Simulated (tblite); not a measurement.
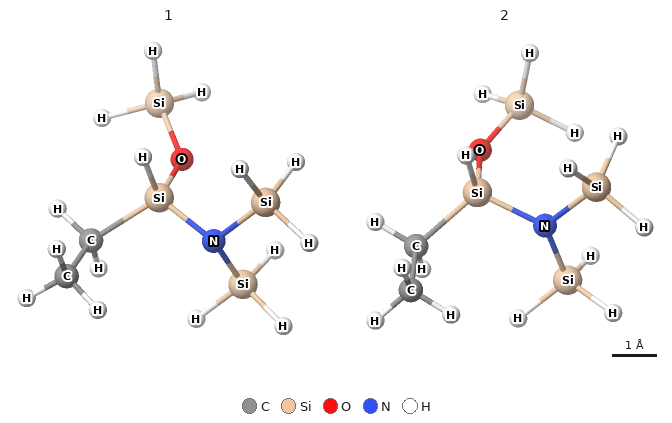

Two geometries of C$_{2}$H$_{15}$NOSi$_{4}$, drawn at one scale. One is the start of a relaxation, the other its converged end. A ball-and-stick model, seen at a tilt.

All numbers below come from GFN2-xTB geometry optimisation, gas phase (tblite 0.8.0). 

**Which of the two is the end point?**

Structure 2 is the relaxed one. The largest move after the best rigid fit is that of an H atom, 1.48 Å. By element the largest moves are H 1.48 Å, O 0.89 Å, Si 0.56 Å, N 0.47 Å, C 0.39 Å. Near-neighbour distances that change, for instance: N–Si 1.681 → 1.744 Å, O–Si 1.663 → 1.620 Å, H–Si 1.491 → 1.463 Å, C–H 1.105 → 1.088 Å. Bond angles that change, for instance: Si–N–Si 110.9° → 119.8°, Si–O–Si 138.2° → 146.3°, C–Si–H 105.5° → 111.9°. Among other motions, groups turn about O–Si by about 135°, O–Si by about 130°. Over 203 geometry steps the energy falls by 0.623 eV.

Cost: the GFN2-xTB geometry optimisation behind this (23 atoms in its input) took 2.6 s on one thread of Arm Neoverse V1, with a peak memory of 0.18 GiB. The host was shared with other jobs.
